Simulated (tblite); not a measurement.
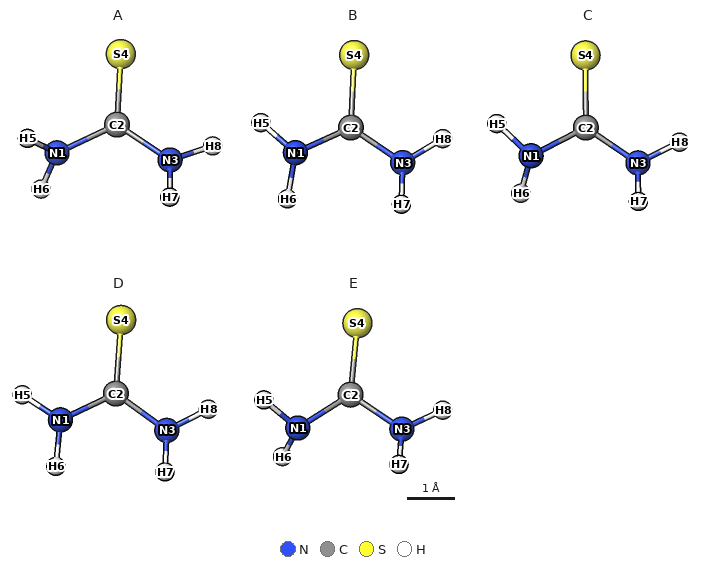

5 geometries from one relaxation of CH4N2S, in shuffled order. Style: ball-and-stick. Shown at a tilt.

Theory: tblite 0.8.0, GFN2-xTB geometry optimisation, gas phase. 

> Order the frames from highest to lowest energy.

A, E, C, B, D. They are steps 0, 8, 17, 21, 38, at +98.6 kJ/mol, +37.6 kJ/mol, +17.8 kJ/mol, +6.14 kJ/mol relative to the last. After 38 geometry steps the energy has fallen by 98.6 kJ/mol. The largest move after the best rigid fit is that of H6, 0.90 Å. Largest moves by element: H 0.90 Å, S 0.25 Å, N 0.23 Å, C 0.06 Å. Among the contacts that change: N1–C2 1.440 → 1.354 Å, C2–N3 1.414 → 1.354 Å, N3–H8 1.063 → 1.006 Å, N1–H5 1.037 → 1.006 Å. Among the angles between lasting bonds that change: C2–N1–H5 121.6° → 116.7°, C2–N3–H7 124.3° → 120.8°, N1–C2–S4 119.1° → 121.4°. Groups turn about N1–C2 by about 70°.

Timing: the GFN2-xTB geometry optimisation behind this (8 atoms in its input) took 0.13 s of wall time on one thread of Arm Neoverse V1, with a peak memory of 0.18 GiB. The host was shared with other jobs, which can slow a run.
